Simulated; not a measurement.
## Mg2CuO2F (built on the sites of a database entry of Ba2CuClO2): phonon inputs changed

Aim: a phonon run on Mg2CuO2F (built on the sites of a database entry of Ba2CuClO2) at the usual settings, then tests of other inputs against it.

Main program and level: unnamed code; DFT PBEsol, scalar-relativistic, plane waves, PAW.

The structure was built from a prototype and need not be the compound's stable phase.

## (1) Starting point

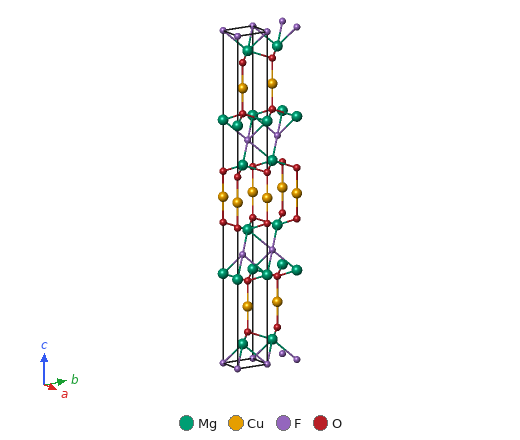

The cell as given, slightly off an axis (magnesium teal, copper orange, fluorine purple, oxygen red). 1×2×1 cells are drawn. This picture shows the conventional cell, with its axes. Bonds to atoms that aren't drawn are left out. Some periodic images of atoms are drawn too.

## (2) Zone-centre response

The cell comes from relaxations at this level that are not shown. The zone centre is the only wavevector solved here; it holds the modes that light can see, as far as symmetry allows. The response to a homogeneous field gives the Born charges and the dielectric tensor.

Input file input.yaml:

```yaml
crystal:
  lattice:
    - [1.5956666644, 0.9212585782, 7.9442894354]
    - [-1.5956666644, 0.9212585782, 7.9442894354]
    - [0.0, -1.8425171565, 7.9442894354]
  atoms:
    - { symbol: Mg, position: [0.2689020258, 0.2689020258, 0.2689020258] }
    - { symbol: Mg, position: [0.7310979742, 0.7310979742, 0.7310979742] }
    - { symbol: Cu, position: [0.5, 0.5, 0.5] }
    - { symbol: F, position: [0.0, 0.0, 0.0] }
    - { symbol: O, position: [0.4232170508, 0.4232170508, 0.4232170508] }
    - { symbol: O, position: [0.5767829492, 0.5767829492, 0.5767829492] }
kpoints:
  mp_grid: { grid: [9, 9, 9] }
hamiltonian:
  xc: pbesol
scf:
  occupations: { method: fixed }
output:
  eigenvalues: true
phonons:
  method: dfpt
  dielectric: true
  rigid_motions: translations
```

Started as:

```sh
dft run input.yaml --threads 8 --pin off --max-ram 14336MiB --backend cpu --events-out ev --progress --plain --runs-dir out
```

Numbers of over 12 decimals in the logs are rounded to 6 here.

The log of the run:

```text
Engine: dft, aarch64-unknown-linux-gnu
Pseudopotentials: kind: paw
Pseudopotential: Mg, paw, valence charge 10, recommended cutoff 420 eV (normal), Mg.paw
Pseudopotential: Cu, paw, valence charge 19, recommended cutoff 420 eV (normal), Cu.paw
Pseudopotential: F, paw, valence charge 7, recommended cutoff 420 eV (normal), F.paw
Pseudopotential: O, paw, valence charge 6, recommended cutoff 420 eV (normal), O.paw
Functional definition: PBEsol
  exchange = pbesol_x
  correlation = pbesol_c
Crystal: 6 atoms, lattice volume = 70.070 Å³
Basis set: ecut = 420 eV, 1383 PW (Γ), exchange–correlation on 120×120×120 points (8 copies of the dense FFT grid, shifted against one another)
Bands: 35, of which v1, the nominal top of the filled ones, is band 29 counted from 1 (28 counted from 0)
Symmetry: 12 space group operations
k-points: 205 of 729 (irreducible under 2 space group operations, time reversal used)
Non-local potential: Mg, projectors of the file, l = 0: 3, l = 1: 2, l = 2: 1
Non-local potential: Cu, projectors of the file, l = 0: 3, l = 1: 2, l = 2: 3, l = 3: 1
Non-local potential: F, projectors of the file, l = 0: 2, l = 1: 2, l = 2: 1
Non-local potential: O, projectors of the file, l = 0: 2, l = 1: 2, l = 2: 1
PAW form: soft (Blöchl's): semilocal exchange-correlation on the pseudo side does not see the compensation charge
PAW frozen core: Mg, regenerated for the run's functional, and the local potential with it (the file was generated under x = pbe(κ = 0.804, μ = 0.219515), c = pbe(β = 0.066725))
PAW frozen core: Cu, regenerated for the run's functional, and the local potential with it (the file was generated under x = pbe(κ = 0.804, μ = 0.219515), c = pbe(β = 0.066725))
PAW frozen core: F, regenerated for the run's functional, and the local potential with it (the file was generated under x = pbe(κ = 0.804, μ = 0.219515), c = pbe(β = 0.066725))
PAW frozen core: O, regenerated for the run's functional, and the local potential with it (the file was generated under x = pbe(κ = 0.804, μ = 0.219515), c = pbe(β = 0.066725))
PAW one-centre angular grid: Mg, 110 points (default); XC on 64 Gauss nodes
PAW one-centre angular grid: Cu, 590 points (default); XC on 64 Gauss nodes
PAW one-centre angular grid: F, 110 points (default); XC on 64 Gauss nodes
PAW one-centre angular grid: O, 110 points (default); XC on 64 Gauss nodes
Initial density: superposition of atomic densities (neutral atoms: chi_scale 0, normalization atom), corrected by the library's trained network
Initial wavefunctions: pseudopotential atomic-orbital guess
Functional: x = pbesol(κ = 0.804, μ = 0.123457), c = pbesol(β = 0.046)
SCF iter   1: F=—  HF=-12340.552566 eV  |F-HF|=—  |Δ(HF+E_count)|=         —  Δρ=1.58e-2  dr2=1.69e-1  ethr=1.77e-3  ⟨swp⟩=5.0  Hψ=24720  notcnv=0  defer=819
preconditioner: auto → Resta (q_TF=auto, 2.644 Å⁻¹)  ε∞=4.9  [insulator: Δε(μ)=1.545 eV  Ē_g=13.111 eV  n_scr=30 (ndim 8)  ℏωp=25.9 eV  f_vac=0.015  ε∞_Penn≈4.9]
SCF iter   2: F=—  HF=-12340.508776 eV  |F-HF|=—  |Δ(HF+E_count)|=   4.38e-2  Δρ=3.15e-3  dr2=1.42e-2  ethr=2.92e-4  ⟨swp⟩=2.0  Hψ=12732  notcnv=0  defer=805
SCF iter   3: F=—  HF=-12340.506576 eV  |F-HF|=—  |Δ(HF+E_count)|=   2.20e-3  Δρ=3.59e-3  dr2=7.95e-3  ethr=2.46e-5  ⟨swp⟩=2.4  Hψ=10893  notcnv=0  defer=820
SCF iter   4: F=—  HF=-12340.505251 eV  |F-HF|=—  |Δ(HF+E_count)|=   1.33e-3  Δρ=1.70e-3  dr2=3.37e-3  ethr=1.37e-5  ⟨swp⟩=2.0  Hψ=12598  notcnv=0  defer=820
SCF iter   5: F=—  HF=-12340.504435 eV  |F-HF|=—  |Δ(HF+E_count)|=   8.16e-4  Δρ=6.50e-4  dr2=5.41e-4  ethr=5.82e-6  ⟨swp⟩=2.0  Hψ=8709  notcnv=0  defer=814
SCF iter   6: F=—  HF=-12340.504298 eV  |F-HF|=—  |Δ(HF+E_count)|=   1.38e-4  Δρ=1.65e-4  dr2=2.25e-5  ethr=9.32e-7  ⟨swp⟩=2.0  Hψ=9588  notcnv=0  defer=739
SCF iter   7: F=—  HF=-12340.504296 eV  |F-HF|=—  |Δ(HF+E_count)|=   1.79e-6  Δρ=5.93e-5  dr2=1.74e-6  ethr=3.89e-8  ⟨swp⟩=2.0  Hψ=9489  notcnv=0  defer=377
SCF iter   8: F=—  HF=-12340.504282 eV  |F-HF|=—  |Δ(HF+E_count)|=   1.43e-5  Δρ=1.27e-5  dr2=9.86e-8  ethr=2.99e-9  ⟨swp⟩=2.0  Hψ=9470  notcnv=0  defer=334
SCF iter   9: F=—  HF=-12340.504282 eV  |F-HF|=—  |Δ(HF+E_count)|=   5.05e-8  Δρ=5.59e-6  dr2=2.27e-8  ethr=1.70e-10  ⟨swp⟩=2.1  Hψ=10156  notcnv=0  defer=334
SCF iter  10: F=—  HF=-12340.504282 eV  |F-HF|=—  |Δ(HF+E_count)|=   3.26e-9  Δρ=8.22e-7  dr2=8.61e-10  ethr=3.91e-11  ⟨swp⟩=2.0  Hψ=10331  notcnv=0  defer=334
SCF iter  11: F=—  HF=-12340.504282 eV  |F-HF|=—  |Δ(HF+E_count)|=  2.02e-10  Δρ=1.20e-6  dr2=7.21e-10  ethr=1.48e-12  ⟨swp⟩=2.0  Hψ=11571  notcnv=0  defer=334
SCF iter  12: F=—  HF=-12340.504282 eV  |F-HF|=—  |Δ(HF+E_count)|=  8.37e-11  Δρ=6.23e-7  dr2=1.63e-10  ethr=1.24e-12  ⟨swp⟩=2.0  Hψ=9457  notcnv=0  defer=334
SCF iter  13: F=-12340.504282 eV  HF=-12340.504282 eV  |F-HF|=4.91e-11  |Δ(HF+E_count)|=  2.36e-11  Δρ=3.32e-7  dr2=4.96e-11  ethr=1.00e-12  ⟨swp⟩=11.2  Hψ=38726  notcnv=0
SCF 1 converged in 13 iterations: F = -12340.504282 eV  dr2 = 4.96e-11
  greatest PAW one-centre occupation: 1.000 electrons in one spin orbital (limit 2), on the Cu atom at site 2 (counted from 0), in its partial waves of l = 0
NSCF: frozen V_eff on 10 k-points
DFPT response loops at Γ: preconditioner auto → Resta (q_TF=auto, 2.644 Å⁻¹)  ε∞=6.7 (no band partly filled); β = 1.00, the filter's whole step (`scf.mixing.beta` (0.50) is not read by the response loops at its default; to damp them type it under 1.00, their step now; it binds the ground state too); Broyden in place of MSR1
── the response to a field inside a basis, on 10×10×10 k-points: an SCF that follows is theirs, and a resumed run solves both again ──
Bands: 30, of which v1, the nominal top of the filled ones, is band 29 counted from 1 (28 counted from 0)
k-points: 110 of 1000
Initial density: handed on by an earlier stage of this run
Initial wavefunctions: pseudopotential atomic-orbital guess (no wavefunctions were taken with the density)
Eigensolver: Dense (110 Hₖ)
SCF iter   1: F=—  HF=-12340.466635 eV  |F-HF|=—  |Δ(HF+E_count)|=         —  Δρ=5.15e-4  dr2=4.17e-5  ethr=1.00e-1
preconditioner: auto → Resta (q_TF=auto, 2.644 Å⁻¹)  ε∞=8.5  [insulator: Δε(μ)=1.380 eV  Ē_g=9.451 eV  n_scr=30 (ndim 8)  ℏωp=25.9 eV  f_vac=0.013  ε∞_Penn≈8.5]
SCF iter   2: F=—  HF=-12340.466633 eV  |F-HF|=—  |Δ(HF+E_count)|=   2.04e-6  Δρ=3.02e-4  dr2=3.50e-5  ethr=7.19e-8
SCF iter   3: F=—  HF=-12340.466635 eV  |F-HF|=—  |Δ(HF+E_count)|=   2.01e-6  Δρ=2.00e-4  dr2=1.22e-5  ethr=6.03e-8
SCF iter   4: F=—  HF=-12340.466631 eV  |F-HF|=—  |Δ(HF+E_count)|=   4.02e-6  Δρ=7.88e-5  dr2=2.53e-6  ethr=2.10e-8
SCF iter   5: F=—  HF=-12340.466631 eV  |F-HF|=—  |Δ(HF+E_count)|=   4.36e-7  Δρ=1.70e-5  dr2=1.05e-7  ethr=4.36e-9
SCF iter   6: F=-12340.466631 eV  HF=-12340.466631 eV  |F-HF|=2.17e-8  |Δ(HF+E_count)|=   5.48e-8  Δρ=7.16e-6  dr2=2.66e-8  ethr=1.81e-10
SCF 1 converged in 6 iterations: F = -12340.466631 eV  dr2 = 2.66e-8
DFPT response loops at Γ: preconditioner auto → Resta (q_TF=auto, 2.644 Å⁻¹)  ε∞=6.6 (no band partly filled); β = 1.00, the filter's whole step (`scf.mixing.beta` (0.50) is not read by the response loops at its default; to damp them type it under 1.00, their step now; it binds the ground state too); Broyden in place of MSR1
SCF converged after 13 iterations
Free energy (F): -12340.504282 eV
Harris-Foulkes:  -12340.504282 eV  (|F-HF|=4.91e-11)
Internal energy: -12340.504282 eV  (E = F + TS)
E sigma→0 (E₀):  -12340.504282 eV
Fermi energy:    7.993644 eV
--- Per-component energies (eV) ---
  E_band       = -1171.341986
  E_kinetic    = 1012.723374
  E_local      = -9438.890669  (includes V_loc(G=0)·N_el)
  E_nonlocal   = 758.138649
  E_hartree    = 3810.150296
  E_xc         = -371.995774
  E_vxc        = -479.906601  (∫ρ·V_xc dr)
  E_paw        = -2689.572285  (= ΣΔE_a)
  E_vpaw       = -643.714945  (= ΣTr[D̂ρ^β])
  E_aug_tail   = 0.007060  (compensation charges beyond the density's cutoff)
  E_ewald      = -5421.501877
  E_core_change = 0.436945  (= ΣΔE_core)
  E_smearing   = -0.000000  (= −TS)
  E_closure    = 0.000000  (closes the sum)
  Σ components = -12340.504282   (vs F -12340.504282, Δ=0.00e0)
--- Band table (eV; the first three rows and the last of 205) ---
  k-point 0: bands = [... 25 lower, 6.6617, 6.6617, 7.5230, 7.5230, 9.3400, 12.6560, 12.7209, 15.9345, ... 2 higher]
  k-point 1: bands = [... 25 lower, 6.6369, 6.7159, 7.4708, 7.5169, 9.7112, 12.6562, 13.1677, 16.2007, ... 2 higher]
  k-point 2: bands = [... 25 lower, 6.6472, 6.8518, 7.3596, 7.5013, 10.5364, 12.6995, 14.1679, 16.6388, ... 2 higher]
  k-point 204: bands = [... 25 lower, 6.6374, 6.7158, 7.4595, 7.5264, 10.6848, 11.1586, 14.0323, 15.7520, ... 2 higher]
--- Phonons (Γ-DFPT): 8 representative perturbations + reference, on 205 of 729 k-points (Σ response iterations 29) ---
  k mesh reduced under 2 symmetry operations, with k and −k counted as one. Each operation leaves every solved perturbation unchanged. A smaller set is not considered because the run solves the response to a homogeneous field
  ASR residual: 2.255e-4 → 0.000e0 eV/Å²; symmetrization residual: 5.694e-6 eV/Å²
  ASR residual per site (eV/Å²): 1.16e-5 1.16e-5 2.26e-4 7.58e-5 8.58e-5 8.58e-5
  Γ frequencies (cm⁻¹): 0.00 0.00 0.00 69.94 69.94 83.27 83.27 156.44 156.44 246.18 284.33 310.72 559.17 559.17 568.58 568.58 641.09 659.42
  ε∞ (high-frequency dielectric tensor):
        4.255144     0.000000     0.000000
        0.000000     4.255144     0.000000
        0.000000     0.000000     3.395546
  ε⁰ (static dielectric tensor: ions relaxed, cell fixed):
       21.988411    -0.000000     0.000000
       -0.000000    21.988411     0.000000
        0.000000     0.000000    11.902318
  ε⁰ − ε∞ (ionic part):
       17.733267    -0.000000     0.000000
       -0.000000    17.733267     0.000000
        0.000000     0.000000     8.506772
  softest optical mode at Γ: 69.94 cm⁻¹; the repairs (sum rule, projections) moved no ω² at Γ by more than (1.79 cm⁻¹)²
  Born effective charges Z* (e; rows j = field, columns β = displacement):
    site 0:
         2.01005   -0.00000    0.00000
         0.00000    2.01005   -0.00000
         0.00000   -0.00000    2.18256
    site 1:
         2.01005   -0.00000    0.00000
         0.00000    2.01005   -0.00000
         0.00000   -0.00000    2.18256
    site 2:
         0.30365    0.00000   -0.00000
         0.00000    0.30365   -0.00000
        -0.00000   -0.00000    1.15708
    site 3:
        -1.20191    0.00000    0.00000
         0.00000   -1.20191    0.00000
        -0.00000    0.00000   -1.78464
    site 4:
        -1.56091    0.00000    0.00000
         0.00000   -1.56091    0.00000
         0.00000    0.00000   -1.86878
    site 5:
        -1.56091   -0.00000    0.00000
         0.00000   -1.56091    0.00000
         0.00000    0.00000   -1.86878
  Z* charge neutrality: 3.674e-3 e pre-enforcement
  solved inside a basis spanned on kpoints, on 10×10×10 k-points, its susceptibility summed on 14×14×14: ε∞ is read to err by 1.2e-2, Z* by 2.1e-2 e (field_mesh: kpoints solves on kpoints); Z* is corrected for what the basis lacks
  optical modes at Γ without the LO–TO term, one row a degenerate level:
      ω (cm⁻¹)  modes    IR ((D/Å)²/amu)
         69.94      2             5.2369
         83.27      2             0.0000
        156.44      2             0.2349
        246.18      1            15.6455
        284.33      1             0.2286
        310.72      1             0.0000
        559.17      2             0.0000
        568.58      2            27.4977
        641.09      1             7.5950
        659.42      1             0.0000
  optical modes at Γ + LO–TO along q̂ = [1.0000, 0.0000, 0.0000]:
      ω (cm⁻¹)  modes    IR ((D/Å)²/amu)
         69.94      1             2.6184
         83.27      2             0.0000
        133.51      1             1.0586
        156.44      1             0.1175
        162.22      1             0.4816
        246.18      1            15.6455
        284.33      1             0.2286
        310.72      1             0.0000
        559.17      2             0.0000
        568.58      1            13.7488
        641.09      1             7.5950
        653.02      1            14.9445
        659.42      1             0.0000
  optical modes at Γ + LO–TO along q̂ = [0.0000, 1.0000, 0.0000]:
      ω (cm⁻¹)  modes    IR ((D/Å)²/amu)
         69.94      1             2.6184
         83.27      2             0.0000
        133.51      1             1.0586
        156.44      1             0.1175
        162.22      1             0.4816
        246.18      1            15.6455
        284.33      1             0.2286
        310.72      1             0.0000
        559.17      2             0.0000
        568.58      1            13.7488
        641.09      1             7.5950
        653.02      1            14.9445
        659.42      1             0.0000
  optical modes at Γ + LO–TO along q̂ = [0.0000, 0.0000, 1.0000]:
      ω (cm⁻¹)  modes    IR ((D/Å)²/amu)
         69.94      2             5.2369
         83.27      2             0.0000
        156.44      2             0.2349
        283.72      1             0.0066
        310.72      1             0.0000
        414.41      1             8.7195
        559.17      2             0.0000
        568.58      2            27.4977
        659.42      1             0.0000
        714.56      1            14.7430
```

It took 3.5 min on 8 threads of Arm Neoverse V2, shared host; peak memory 2.6 GiB.

This step gave:

| Property | Result |
| --- | --- |
| gap on the k-mesh | 1.346 eV |
| volume per atom | 11.68 Å³ |
| sum-rule residual before enforcement | 2.26e-4 eV/Å² |
| miss of the charge sum rule | 0.003674 e |
| estimated error of the dielectric tensor | 0.01198 |
| estimated error of the Born charges | 0.02099 e |
| point group | -3m |
| highest optical mode at the zone centre (no LO-TO term) | 659.4 cm⁻¹ |
| lowest optical zone-centre mode | 69.94 cm⁻¹ |
| mean high-frequency dielectric constant | 3.969 |
| largest Born charge (third of the trace) | 2.068 e |
| mean static dielectric constant | 18.63 |
| top of the zone-centre spectrum with the field | 714.6 cm⁻¹ |

Without the LO-TO term. Patterns of degenerate modes are one choice out of their space. Modes at Γ, with each element's share of the kinetic energy:

| mode | frequency (cm⁻¹) | symmetry | Mg % | Cu % | F % | O % |
| --- | --- | --- | --- | --- | --- | --- |
| 1 | 0.0 | acoustic | 30 | 39 | 12 | 20 |
| 2 | 0.0 | acoustic | 30 | 39 | 12 | 20 |
| 3 | 0.0 | acoustic | 30 | 39 | 12 | 20 |
| 4 | 69.9 | Eu | 7 | 3 | 88 | 2 |
| 5 | 69.9 | Eu | 7 | 3 | 88 | 2 |
| 6 | 83.3 | Eg | 63 | 0 | 0 | 37 |
| 7 | 83.3 | Eg | 63 | 0 | 0 | 37 |
| 8 | 156.4 | Eu | 29 | 57 | 0 | 13 |
| 9 | 156.4 | Eu | 29 | 57 | 0 | 13 |
| 10 | 246.2 | A2u | 46 | 1 | 50 | 3 |
| 11 | 284.3 | A2u | 24 | 38 | 35 | 4 |
| 12 | 310.7 | A1g | 88 | 0 | 0 | 12 |
| 13 | 559.2 | Eg | 37 | 0 | 0 | 63 |
| 14 | 559.2 | Eg | 37 | 0 | 0 | 63 |
| 15 | 568.6 | Eu | 34 | 0 | 0 | 66 |
| 16 | 568.6 | Eu | 34 | 0 | 0 | 66 |
| 17 | 641.1 | A2u | 0 | 22 | 4 | 74 |
| 18 | 659.4 | A1g | 12 | 0 | 0 | 88 |

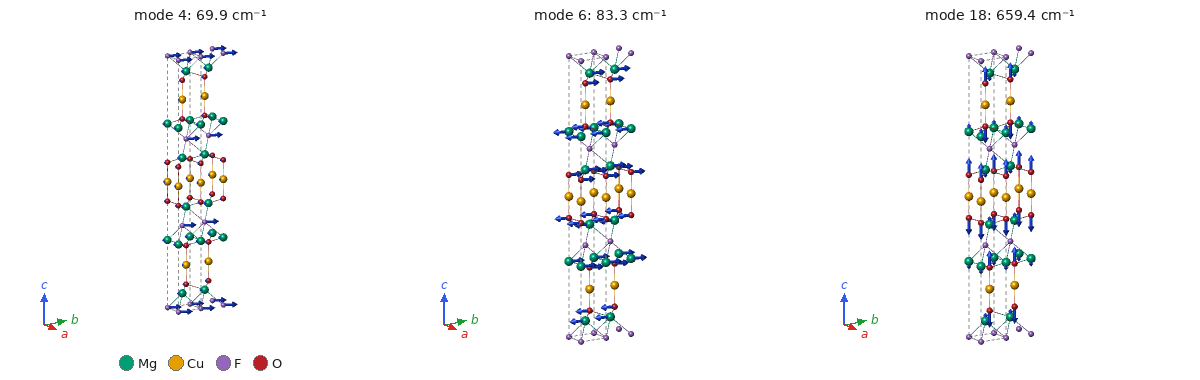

Displacement patterns of modes 4, 6 and 18 at Γ; arrows are exaggerated. Bonds to atoms that aren't drawn are left out. 1×2×1 conventional cells are drawn. Some periodic images of atoms are drawn too.

Before it was imposed, the acoustic sum rule was missed by 2.3e-4 eV/Å² and the charge sum rule by 0.0037 e. Small misses are needed for a sound result but don't prove that mesh and cutoff are converged. The lowest optical mode is real, 69.9 cm⁻¹.

(Continued in part 2 of 2.)

[Logs are printed without paths, hosts, clocks, repeated set-up lines and the standing remarks that a program may print on its own settings, such as how far it seeks lower states.]

[Hosts, paths, dates, database ids (printed as entryN), source tags and the programs' standing remarks are cut or masked in the printed files.]
